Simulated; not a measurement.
# Cl on W(100): change of the work function

Wanted: Δφ(θ) for Cl/W(100), starting from the hollow site.

Method: plane-wave DFT, PBE, built-in PAW.

**1. The structure**

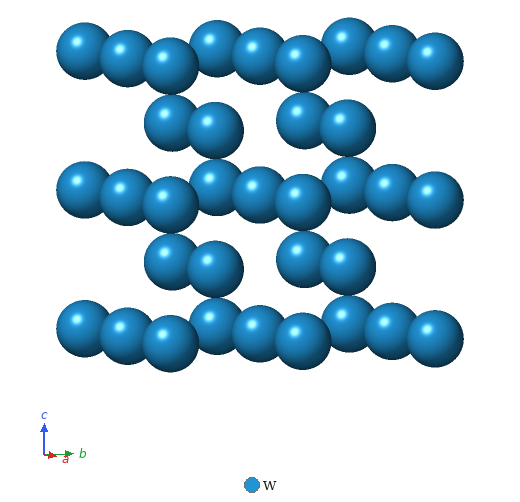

The starting structure, seen from the side, with the c axis up (tungsten blue). 2×2×1 cells are drawn. Some periodic images of atoms are drawn too.

The cell holds 5 atoms: 5 W. Its edges and angles: a = 3.160 Å, b = 3.160 Å, c = 24.320 Å, α = 90.0°, β = 90.0°, γ = 90.0°. Vacuum lies along c.

**2. The clean slab**

The bare slab comes first, as the zero from which every change is counted. The two lowest layers are held at bulk places and the upper ones relax. The dipole correction removes the false field that a one-sided slab makes across the periodic vacuum, so each face gets a flat vacuum level of its own.

input.yaml reads:

```yaml
crystal:
  lattice:
    - [3.16, 0.0, 0.0]
    - [0.0, 3.16, 0.0]
    - [0.0, 0.0, 24.32]
  atoms:
    - { symbol: W, position: [0.0, 0.0, 0.3700657895] }
    - { symbol: W, position: [0.5, 0.5, 0.4350328947] }
    - { symbol: W, position: [0.0, 0.0, 0.5] }
    - { symbol: W, position: [0.5, 0.5, 0.5649671053] }
    - { symbol: W, position: [0.0, 0.0, 0.6299342105] }
kpoints:
  mp_grid: { grid: [12, 12, 1] }
hamiltonian:
  xc: pbe
scf:
  occupations: { method: fermi_dirac, width: 0.1 }
  convergence: { dr2_threshold: 1.0e-08 }
efield:
  axis: 3
  dipole_correction: true
  ramp_position: 0.97
  ramp_width: 0.06
relax:
  f_tol: 0.02
  max_steps: 60
  constraints: [{ sites: [0, 1] }]
output:
  write_potential: true
  write_density: true
  volumetric_format: npy
```

Run with:

```sh
> dft run input.yaml --threads 4 --pin off --max-ram 16384MiB --backend cpu --events-out ev --progress --plain --runs-dir out
```

Numbers of over 12 decimals in the logs are rounded to 6 here.

The log of the run:

```text
Engine: dft, aarch64-unknown-linux-gnu
Pseudopotentials: kind: paw
Pseudopotential: W, paw, valence charge 14, recommended cutoff 420 eV (normal), W.paw
Functional definition: PBE
  parameter kappa = 0.804
  parameter beta = 0.066725
  exchange = pbe_x(kappa = kappa, mu = beta*pi^2/3)
  correlation = pbe_c(beta = beta)
Crystal: 5 atoms, lattice volume = 242.850 Å³
Basis set: ecut = 420 eV, 4785 PW (Γ), exchange–correlation on 48×48×360 points (8 copies of the dense FFT grid, shifted against one another)
Bands: 42, of which v1, the nominal top of the filled ones, is band 35 counted from 1 (34 counted from 0)
Symmetry: 8 space group operations
k-points: 28 of 144
Non-local potential: W, projectors of the file, l = 0: 3, l = 1: 2, l = 2: 2, l = 3: 1
PAW form: soft (Blöchl's): semilocal exchange-correlation on the pseudo side does not see the compensation charge
PAW one-centre angular grid: W, 590 points (default); XC on 64 Gauss nodes
Initial density: superposition of atomic densities (neutral atoms: chi_scale 0, normalization atom), corrected by the library's trained network
Initial wavefunctions: pseudopotential atomic-orbital guess
Functional: x = pbe(κ = 0.804, μ = 0.219515), c = pbe(β = 0.066725)
SCF iter   1: F=—  HF=-51918.951096 eV  |F-HF|=—  |Δ(HF+E_count)|=         —  Δρ=5.95e-3  dr2=2.55e-1  ethr=1.77e-3  p=0.000 e·Å  D=6.81e-15 V/Å  ΔV_dip=-0.00 eV  dr2_dipole=1.36e-7  V_vac-E_F(+/−)=4.35/4.35 eV  ⟨swp⟩=8.6  Hψ=5700  notcnv=0
efield: sawtooth ramp at fractional position 0.9700 (set: `efield.ramp_position`, or a place that a band, a saddle search or an elastic batch's reference lends), width 0.0600; the density the first Hamiltonian is built on has a dipole p = 0.000 e·Å; the dipole correction subtracts the counter field D = 6.81e-15 V/Å, which shifts the + side's vacuum level by -0.00 eV against the − side's; the planar-averaged density in the ramp window peaks in size at 1.3e-5 e/Å³
preconditioner: auto → LDOS  [metal: Δε(μ)=0.012 eV  Ē_g=4.218 eV  σ=0.100 eV  W_gap=0.03  n_scr=44 (ndim 8)  ℏωp=13.1 eV  f_vac=0.578  D(μ)=6.08/eV (n_scr^D=36)  β→1.0]
SCF iter   2: F=—  HF=-51918.934199 eV  |F-HF|=—  |Δ(HF+E_count)|=   1.69e-2  Δρ=4.40e-3  dr2=1.09e-1  ethr=3.64e-4  p=0.000 e·Å  D=4.17e-6 V/Å  ΔV_dip=-0.00 eV  dr2_dipole=3.08e-7  V_vac-E_F(+/−)=4.26/4.26 eV  ⟨swp⟩=2.3  Hψ=2028  notcnv=0
SCF iter   3: F=—  HF=-51918.923002 eV  |F-HF|=—  |Δ(HF+E_count)|=   1.12e-2  Δρ=1.09e-3  dr2=7.42e-3  ethr=1.56e-4  p=0.000 e·Å  D=2.29e-6 V/Å  ΔV_dip=-0.00 eV  dr2_dipole=1.82e-8  V_vac-E_F(+/−)=4.26/4.26 eV  ⟨swp⟩=2.0  Hψ=1782  notcnv=0
SCF iter   4: F=—  HF=-51918.923165 eV  |F-HF|=—  |Δ(HF+E_count)|=   1.63e-4  Δρ=3.17e-4  dr2=3.30e-4  ethr=1.06e-5  p=0.000 e·Å  D=1.72e-6 V/Å  ΔV_dip=-0.00 eV  dr2_dipole=1.10e-9  V_vac-E_F(+/−)=4.24/4.24 eV  ⟨swp⟩=2.3  Hψ=1596  notcnv=0
SCF iter   5: F=—  HF=-51918.923261 eV  |F-HF|=—  |Δ(HF+E_count)|=   9.64e-5  Δρ=1.24e-4  dr2=3.15e-5  ethr=4.72e-7  p=0.000 e·Å  D=1.00e-6 V/Å  ΔV_dip=-0.00 eV  dr2_dipole=1.38e-10  V_vac-E_F(+/−)=4.23/4.23 eV  ⟨swp⟩=3.1  Hψ=2006  notcnv=0
SCF iter   6: F=—  HF=-51918.923293 eV  |F-HF|=—  |Δ(HF+E_count)|=   3.16e-5  Δρ=4.17e-5  dr2=4.78e-6  ethr=4.50e-8  p=0.000 e·Å  D=1.96e-7 V/Å  ΔV_dip=-0.00 eV  dr2_dipole=5.97e-16  V_vac-E_F(+/−)=4.23/4.23 eV  ⟨swp⟩=2.6  Hψ=2033  notcnv=0
SCF iter   7: F=—  HF=-51918.923579 eV  |F-HF|=—  |Δ(HF+E_count)|=   2.87e-4  Δρ=1.09e-5  dr2=2.41e-7  ethr=6.83e-9  p=0.000 e·Å  D=5.72e-8 V/Å  ΔV_dip=-0.00 eV  dr2_dipole=9.73e-12  V_vac-E_F(+/−)=4.23/4.23 eV  ⟨swp⟩=3.0  Hψ=2273  notcnv=0
SCF iter   8: F=—  HF=-51918.923580 eV  |F-HF|=—  |Δ(HF+E_count)|=   8.23e-7  Δρ=2.94e-6  dr2=3.54e-8  ethr=3.44e-10  p=-0.000 e·Å  D=-2.19e-9 V/Å  ΔV_dip=0.00 eV  dr2_dipole=1.09e-13  V_vac-E_F(+/−)=4.23/4.23 eV  ⟨swp⟩=3.1  Hψ=2343  notcnv=0
SCF iter   9: F=-51918.923580 eV  HF=-51918.923580 eV  |F-HF|=8.37e-9  |Δ(HF+E_count)|=   5.98e-8  Δρ=8.67e-7  dr2=5.35e-9  ethr=1.43e-11  p=-0.000 e·Å  D=-1.94e-8 V/Å  ΔV_dip=0.00 eV  dr2_dipole=1.47e-12  V_vac-E_F(+/−)=4.23/4.23 eV  ⟨swp⟩=11.4  Hψ=8999  notcnv=0
SCF 1 converged in 9 iterations: F = -51918.923580 eV  dr2 = 5.35e-9
  greatest PAW one-centre occupation: 1.000 electrons in one spin orbital (limit 2), on the W atom at site 0 (counted from 0), in its partial waves of l = 0
relax step   1: F+E_penalty+E_count = -51918.92358024 eV  Δ(F+E_penalty+E_count) = +0.000e0 eV  max|allowed force component| = 1.592e0 eV/Å  Δτ_max = 0.0000 Å  (9 SCF iters, accepted)
Initial density: handed on by an earlier stage of this run
Initial wavefunctions: those handed on with the density
SCF iter   1: F=—  HF=-51918.860680 eV  |F-HF|=—  |Δ(HF+E_count)|=         —  Δρ=1.54e-2  dr2=6.16e0  ethr=3.10e-3  p=-0.000 e·Å  D=-1.58e-7 V/Å  ΔV_dip=0.00 eV  dr2_dipole=1.87e0  V_vac-E_F(+/−)=4.30/4.30 eV  ⟨swp⟩=6.5  Hψ=3751  notcnv=0
efield: sawtooth ramp at fractional position 0.9700 (set: `efield.ramp_position`, or a place that a band, a saddle search or an elastic batch's reference lends), width 0.0600; the density the first Hamiltonian is built on has a dipole p = -0.000 e·Å; the dipole correction subtracts the counter field D = -1.58e-7 V/Å, which shifts the + side's vacuum level by +0.00 eV against the − side's; the planar-averaged density in the ramp window peaks in size at 1.5e-6 e/Å³
preconditioner: auto → LDOS  [metal: Δε(μ)=0.006 eV  Ē_g=4.379 eV  σ=0.100 eV  W_gap=0.01  n_scr=44 (ndim 8)  ℏωp=13.1 eV  f_vac=0.587  D(μ)=5.24/eV (n_scr^D=14)  β→1.0]
SCF iter   2: F=—  HF=-51918.713984 eV  |F-HF|=—  |Δ(HF+E_count)|=   1.47e-1  Δρ=5.16e-3  dr2=4.47e-1  ethr=3.10e-3  p=0.010 e·Å  D=7.11e-3 V/Å  ΔV_dip=-0.17 eV  dr2_dipole=4.53e-2  V_vac-E_F(+/−)=4.02/4.20 eV  ⟨swp⟩=2.5  Hψ=1825  notcnv=0
SCF iter   3: F=—  HF=-51918.691290 eV  |F-HF|=—  |Δ(HF+E_count)|=   2.27e-2  Δρ=2.17e-3  dr2=7.74e-2  ethr=6.38e-4  p=0.001 e·Å  D=9.34e-4 V/Å  ΔV_dip=-0.02 eV  dr2_dipole=4.37e-3  V_vac-E_F(+/−)=4.21/4.23 eV  ⟨swp⟩=2.5  Hψ=1825  notcnv=0
SCF iter   4: F=—  HF=-51918.684666 eV  |F-HF|=—  |Δ(HF+E_count)|=   6.62e-3  Δρ=4.62e-4  dr2=2.96e-3  ethr=1.11e-4  p=0.004 e·Å  D=2.87e-3 V/Å  ΔV_dip=-0.07 eV  dr2_dipole=7.96e-4  V_vac-E_F(+/−)=4.16/4.23 eV  ⟨swp⟩=2.2  Hψ=1741  notcnv=0
SCF iter   5: F=—  HF=-51918.684365 eV  |F-HF|=—  |Δ(HF+E_count)|=   3.01e-4  Δρ=1.49e-4  dr2=1.60e-4  ethr=4.23e-6  p=0.004 e·Å  D=3.15e-3 V/Å  ΔV_dip=-0.08 eV  dr2_dipole=3.00e-6  V_vac-E_F(+/−)=4.15/4.23 eV  ⟨swp⟩=2.4  Hψ=1933  notcnv=0
[...]
SCF iter   6: F=—  HF=-51919.034438 eV  |F-HF|=—  |Δ(HF+E_count)|=   2.45e-6  Δρ=3.86e-5  dr2=9.60e-6  ethr=8.13e-8  p=0.007 e·Å  D=5.01e-3 V/Å  ΔV_dip=-0.12 eV  dr2_dipole=2.38e-6  V_vac-E_F(+/−)=4.13/4.25 eV  ⟨swp⟩=2.0  Hψ=1754  notcnv=0
SCF iter   7: F=—  HF=-51919.034732 eV  |F-HF|=—  |Δ(HF+E_count)|=   2.94e-4  Δρ=1.68e-5  dr2=1.14e-6  ethr=1.37e-8  p=0.006 e·Å  D=4.83e-3 V/Å  ΔV_dip=-0.12 eV  dr2_dipole=2.79e-7  V_vac-E_F(+/−)=4.13/4.25 eV  ⟨swp⟩=2.3  Hψ=1674  notcnv=0
SCF iter   8: F=—  HF=-51919.034732 eV  |F-HF|=—  |Δ(HF+E_count)|=   3.20e-7  Δρ=6.21e-6  dr2=1.03e-7  ethr=1.62e-9  p=0.006 e·Å  D=4.79e-3 V/Å  ΔV_dip=-0.12 eV  dr2_dipole=1.66e-10  V_vac-E_F(+/−)=4.13/4.25 eV  ⟨swp⟩=2.5  Hψ=1992  notcnv=0
SCF iter   9: F=—  HF=-51919.034733 eV  |F-HF|=—  |Δ(HF+E_count)|=   1.32e-7  Δρ=2.55e-6  dr2=3.68e-8  ethr=1.43e-11  p=0.006 e·Å  D=4.77e-3 V/Å  ΔV_dip=-0.12 eV  dr2_dipole=6.24e-10  V_vac-E_F(+/−)=4.13/4.25 eV  ⟨swp⟩=12.2  Hψ=9836  notcnv=0
SCF iter  10: F=-51919.034733 eV  HF=-51919.034733 eV  |F-HF|=8.15e-9  |Δ(HF+E_count)|=   8.21e-9  Δρ=7.82e-7  dr2=2.91e-9  ethr=1.43e-11  p=0.006 e·Å  D=4.77e-3 V/Å  ΔV_dip=-0.12 eV  dr2_dipole=2.47e-11  V_vac-E_F(+/−)=4.13/4.25 eV  ⟨swp⟩=9.2  Hψ=8766  notcnv=0
SCF 3 converged in 10 iterations: F = -51919.034733 eV  dr2 = 2.91e-9
relax step   3: F+E_penalty+E_count = -51919.03473260 eV  Δ(F+E_penalty+E_count) = -1.112e-1 eV  max|allowed force component| = 2.016e-1 eV/Å  Δτ_max = 0.0990 Å  (10 SCF iters, accepted)
SCF iter   1: F=—  HF=-51919.036582 eV  |F-HF|=—  |Δ(HF+E_count)|=         —  Δρ=7.31e-4  dr2=7.74e-3  ethr=3.62e-4  p=0.006 e·Å  D=4.77e-3 V/Å  ΔV_dip=-0.12 eV  dr2_dipole=1.41e-3  V_vac-E_F(+/−)=4.13/4.25 eV  ⟨swp⟩=1.9  Hψ=1723  notcnv=0
efield: sawtooth ramp at fractional position 0.9700 (set: `efield.ramp_position`, or a place that a band, a saddle search or an elastic batch's reference lends), width 0.0600; the density the first Hamiltonian is built on has a dipole p = 0.006 e·Å; the dipole correction subtracts the counter field D = 4.77e-3 V/Å, which shifts the + side's vacuum level by -0.12 eV against the − side's; the planar-averaged density in the ramp window peaks in size at 2.1e-6 e/Å³
preconditioner: auto → LDOS  [metal: Δε(μ)=0.017 eV  Ē_g=4.256 eV  σ=0.100 eV  W_gap=0.04  n_scr=44 (ndim 8)  ℏωp=13.1 eV  f_vac=0.581  D(μ)=6.09/eV (n_scr^D=36)  β→1.0]
SCF iter   2: F=—  HF=-51919.036463 eV  |F-HF|=—  |Δ(HF+E_count)|=   1.19e-4  Δρ=4.41e-4  dr2=2.28e-3  ethr=1.11e-5  p=0.006 e·Å  D=4.44e-3 V/Å  ΔV_dip=-0.11 eV  dr2_dipole=2.62e-5  V_vac-E_F(+/−)=4.14/4.25 eV  ⟨swp⟩=2.0  Hψ=1771  notcnv=0
SCF iter   3: F=—  HF=-51919.036284 eV  |F-HF|=—  |Δ(HF+E_count)|=   1.79e-4  Δρ=1.27e-4  dr2=1.73e-4  ethr=3.26e-6  p=0.006 e·Å  D=4.65e-3 V/Å  ΔV_dip=-0.11 eV  dr2_dipole=2.42e-8  V_vac-E_F(+/−)=4.14/4.25 eV  ⟨swp⟩=2.1  Hψ=1634  notcnv=0
SCF iter   4: F=—  HF=-51919.036259 eV  |F-HF|=—  |Δ(HF+E_count)|=   2.49e-5  Δρ=2.81e-5  dr2=2.75e-6  ethr=2.47e-7  p=0.006 e·Å  D=4.59e-3 V/Å  ΔV_dip=-0.11 eV  dr2_dipole=2.07e-8  V_vac-E_F(+/−)=4.14/4.25 eV  ⟨swp⟩=3.1  Hψ=1945  notcnv=0
SCF iter   5: F=—  HF=-51919.036537 eV  |F-HF|=—  |Δ(HF+E_count)|=   2.78e-4  Δρ=1.20e-5  dr2=5.50e-7  ethr=3.93e-9  p=0.006 e·Å  D=4.56e-3 V/Å  ΔV_dip=-0.11 eV  dr2_dipole=7.15e-9  V_vac-E_F(+/−)=4.14/4.25 eV  ⟨swp⟩=2.9  Hψ=2276  notcnv=0
SCF iter   6: F=—  HF=-51919.036538 eV  |F-HF|=—  |Δ(HF+E_count)|=   4.48e-7  Δρ=5.04e-6  dr2=1.34e-7  ethr=7.85e-10  p=0.006 e·Å  D=4.56e-3 V/Å  ΔV_dip=-0.11 eV  dr2_dipole=2.24e-9  V_vac-E_F(+/−)=4.14/4.25 eV  ⟨swp⟩=2.3  Hψ=1805  notcnv=0
SCF iter   7: F=—  HF=-51919.036538 eV  |F-HF|=—  |Δ(HF+E_count)|=   1.56e-7  Δρ=1.69e-6  dr2=1.86e-8  ethr=1.91e-10  p=0.006 e·Å  D=4.56e-3 V/Å  ΔV_dip=-0.11 eV  dr2_dipole=2.72e-10  V_vac-E_F(+/−)=4.14/4.25 eV  ⟨swp⟩=2.4  Hψ=1669  notcnv=0
SCF iter   8: F=-51919.036538 eV  HF=-51919.036538 eV  |F-HF|=9.17e-10  |Δ(HF+E_count)|=   2.06e-8  Δρ=2.85e-7  dr2=4.76e-10  ethr=1.43e-11  p=0.006 e·Å  D=4.56e-3 V/Å  ΔV_dip=-0.11 eV  dr2_dipole=4.89e-11  V_vac-E_F(+/−)=4.14/4.25 eV  ⟨swp⟩=11.2  Hψ=8810  notcnv=0
SCF 4 converged in 8 iterations: F = -51919.036538 eV  dr2 = 4.76e-10
relax step   4: F+E_penalty+E_count = -51919.03653794 eV  Δ(F+E_penalty+E_count) = -1.805e-3 eV  max|allowed force component| = 1.013e-2 eV/Å  Δτ_max = 0.0132 Å  (8 SCF iters, accepted)
NSCF: frozen V_eff on 28 k-points
the band table was solved once a step of the walk had ended and its energy, with any forces and stress, was formed, with the checks that follow a solve (5706 applications of the Hamiltonian). They found nothing against the state; the energy, forces and stress were not computed again (output.eigenvalues in the input reference)
WARN: The output density's exchange-correlation potential varies sharply where the density is thin. Do not read a vacuum level from v_tot or v_xc, or from such a field of the output density. On a cell that repeats whose density bears no net charge and no dipole along the vacuum's axis use v_es (v_loc + v_h of the components); under efield.dipole_correction with no amplitude use v_es + v_field, which holds any externa [...]
SCF converged after 8 iterations
Free energy (F): -51919.036538 eV
Harris-Foulkes:  -51919.036538 eV  (|F-HF|=9.17e-10)
Internal energy: -51918.841452 eV  (E = F + TS)
E sigma→0 (E₀):  -51918.938995 eV
Entropy (-TS):   -0.195086 eV (-39.017 meV/atom)
Fermi energy:    4.625999 eV
Dipole field:    D = 0.004553 V/Å  (p = 0.006111 e·Å, saw-weighted, corrected)
Work function:   Φ+ = 4.1402 eV   Φ− = 4.2509 eV
Levels:          The Fermi level and band energies are counted from a zero that moves with the ramp; work functions are not
--- Per-component energies (eV) ---
  E_band       = -1645.874117
  E_kinetic    = 2239.392053
  E_local      = -86026.431704  (includes V_loc(G=0)·N_el)
  E_nonlocal   = 8.030762
  E_hartree    = 41971.393780
  E_xc         = -1327.462600
  E_vxc        = -1184.410986  (∫ρ·V_xc dr)
  E_paw        = -42812.968297  (= ΣΔE_a)
  E_vpaw       = -625.239658  (= ΣTr[D̂ρ^β])
  E_aug_tail   = -0.000292  (compensation charges beyond the density's cutoff)
  E_efield     = 0.000014  (sawtooth field / dipole correction)
  E_vefield    = 0.001484  (∫n·V_field dr)
  E_ewald      = 34029.204834
  E_smearing   = -0.195086  (= −TS)
  E_closure    = -0.000000  (closes the sum)
  Σ components = -51919.036538   (vs F -51919.036538, Δ=0.00e0)
--- Forces (eV/Å), atoms counted from 1 ---
  atom   1  W      0.00000000    -0.00000000     1.17619827
  atom   2  W     -0.00000000     0.00000000    -1.16365842
  atom   3  W      0.00000000     0.00000000     0.00643896
  atom   4  W     -0.00000000     0.00000000    -0.00883341
  atom   5  W     -0.00000000     0.00000000    -0.01013391
  max |Σ_I F_I| component: 1.15e-5 eV/Å
--- Band table (eV; the first three rows and the last of 28) ---
  k-point 0: bands = [... 31 lower, 3.9668, 3.9668, 4.2629, 4.3964, 4.5526, 4.7209, 4.7256, 4.7256, ... 3 higher]
  k-point 1: bands = [... 31 lower, 3.9951, 4.0760, 4.0848, 4.3099, 4.4402, 4.6657, 5.2346, 5.2855, ... 3 higher]
  k-point 2: bands = [... 31 lower, 3.8308, 3.8974, 3.9275, 4.0569, 4.7980, 5.0730, 5.4757, 5.6383, ... 3 higher]
  k-point 27: bands = [... 31 lower, 3.6812, 3.6812, 6.3929, 6.3929, 6.4506, 6.5904, 7.0051, 7.0051, ... 3 higher]
--- Relaxed structure (4 steps of the walk, 3 accepted, 0 SCFs on fresh bases) ---
  F+E_penalty+E_count = -51919.03653794 eV   max|allowed force component| = 1.013e-2 eV/Å
  atoms:
    - { symbol: W, position: [0.0, 0.0, 0.3700657895] }
    - { symbol: W, position: [0.500000, 0.500000, 0.435033] }
    - { symbol: W, position: [0, 0, 0.499966] }
    - { symbol: W, position: [0.500000, 0.500000, 0.567590] }
    - { symbol: W, position: [-5.274927382685451e-18, 0, 0.626407] }
```

Elapsed: 29 s, on 4 threads of Arm Neoverse V1, shared host; peak memory 0.63 GiB.

The steps of the relaxation:

```csv
step,energy less that of the first step (eV),largest force component (eV/Å)
1,0.0000,1.5923
2,0.2389,2.9711
3,-0.1112,0.2016
4,-0.1130,0.0101
```

Relaxation step 2 was tried and not accepted.

Forces are held to the 8 operations that the run works with; a distortion that breaks them can't arise in this run.

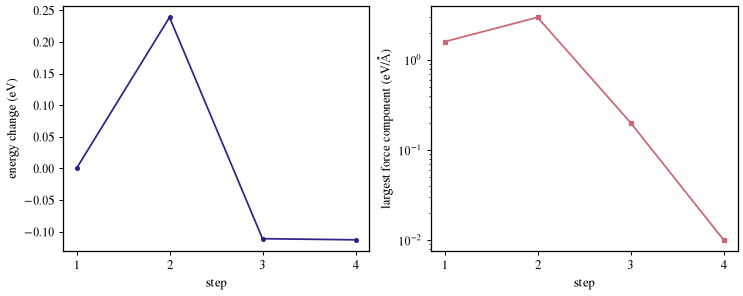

Energy and largest force along the relaxation.

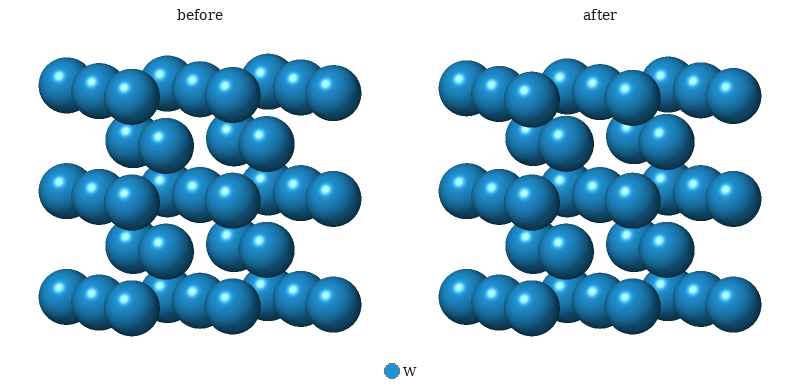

The structure before and after the relaxation, drawn at the same scale.

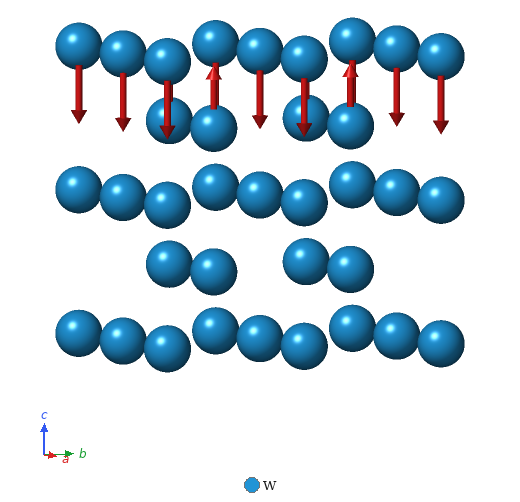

Displacements in the relaxation, exaggerated; the longest in the cell stands for 0.09 Å. 2×2×1 cells are drawn. Some periodic images of atoms are drawn too.

The atoms that moved most (Å):

```csv
atom,dx,dy,dz,length
W5,0.000,0.000,-0.086,0.086
W4,0.000,0.000,0.064,0.064
```

The relaxed structure:

```xyz
5
Lattice="3.1600 0.0000 0.0000 0.0000 3.1600 0.0000 0.0000 0.0000 24.3200" Properties=species:S:1:pos:R:3
W     0.0000    0.0000    9.0000
W     1.5800    1.5800   10.5800
W     0.0000    0.0000   12.1592
W     1.5800    1.5800   13.8038
W     0.0000    0.0000   15.2342
```

This step gave:

```
energy at zero smearing        : -51918.9390 eV
work function, upper face      : 4.140 eV
work function, lower face      : 4.251 eV
dipole along the normal        : 0.006111 e·Å
step between the vacuum levels : -0.1107 eV
```

Running mean over 1.58 Å of the planar mean; the ramp of the sawtooth is left out. The electron's electrostatic potential energy less the Fermi level by z:

```csv
z (Å),electron's electrostatic potential energy less the Fermi level (eV)
3,4.25
4,4.25
5,4.24
6,4.16
7,3.41
8,-2.58
9,-11.3
10,-12.4
11,-12.6
12,-12.6
13,-12.0
14,-13.4
15,-13.0
16,-5.21
17,2.77
18,3.99
19,4.12
20,4.14
21,4.14
```

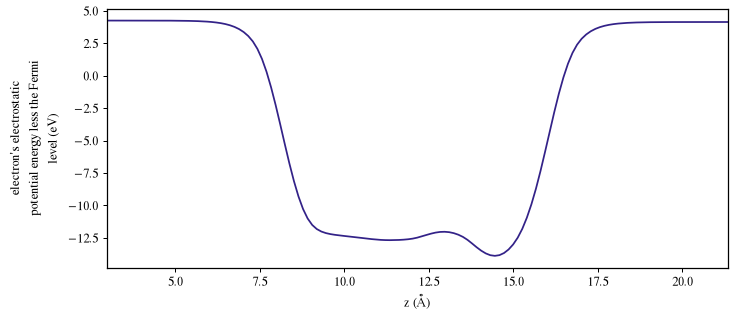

Electron's electrostatic potential energy less the Fermi level, plotted against z.

The relaxation took 4 steps and lowered the energy by 0.11 eV; the largest force on the free atoms ends at 0.010 eV/Å.

The work function of the upper face is 4.14 eV.

(Part 1 of 4 ends here.)

[Logs are printed without paths, hosts, clocks, repeated set-up lines and the standing remarks that a program may print on its own settings, such as how far it seeks lower states.]

[Hosts, paths, dates, database ids (printed as entryN), source tags and the programs' standing remarks are cut or masked in the printed files.]

[Maps of the electrostatic potential energy from the program leave out the sawtooth potential of an applied field or a dipole correction, so their vacuum need not be flat; planar profiles and work functions include it.]
